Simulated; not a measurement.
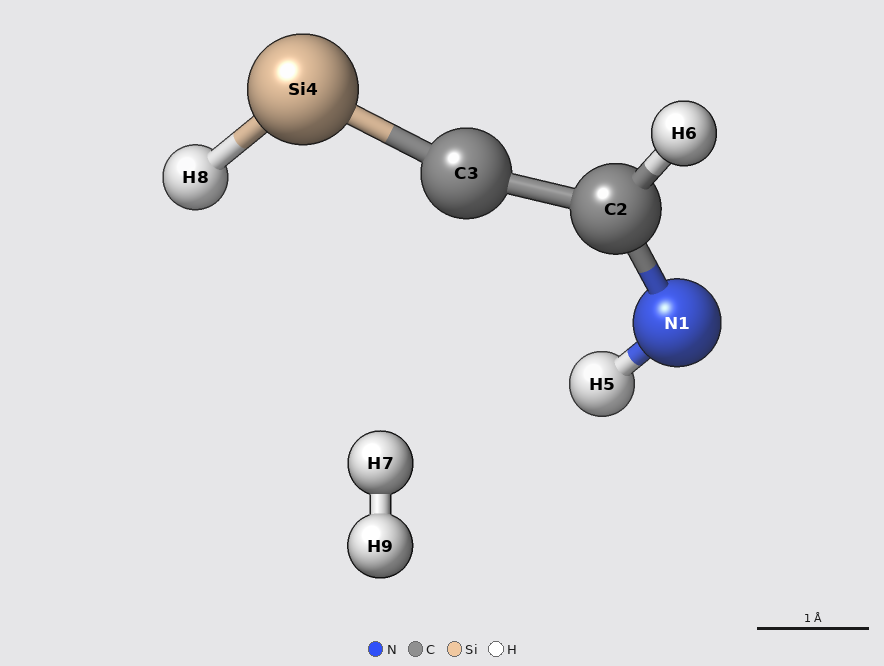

The atoms are numbered. The computed structure is the end point of a PBE0-D4/def2-TZVP optimisation. No frequency run is at hand to confirm it as a minimum.

### How are the neighbours of atom 2 arranged?

C2 has 3 neighbours (N1 at 1.28, C3 at 1.40, H6 at 1.10 Å); the arrangement is trigonal planar.

### How are the neighbours of atom 1 arranged?

N1 has 2 neighbours (C2 at 1.28, H5 at 1.02 Å); the arrangement is bent.

### What is the geometry at Si4?

Si4 has 2 neighbours (C3 at 1.67, H8 at 1.49 Å); the arrangement is bent.

The PBE0-D4/def2-TZVP run behind this (9 atoms in its input) took 2.3 min (wall time) on 2 threads of Arm Neoverse V2. The host was shared, and the program was a development build.
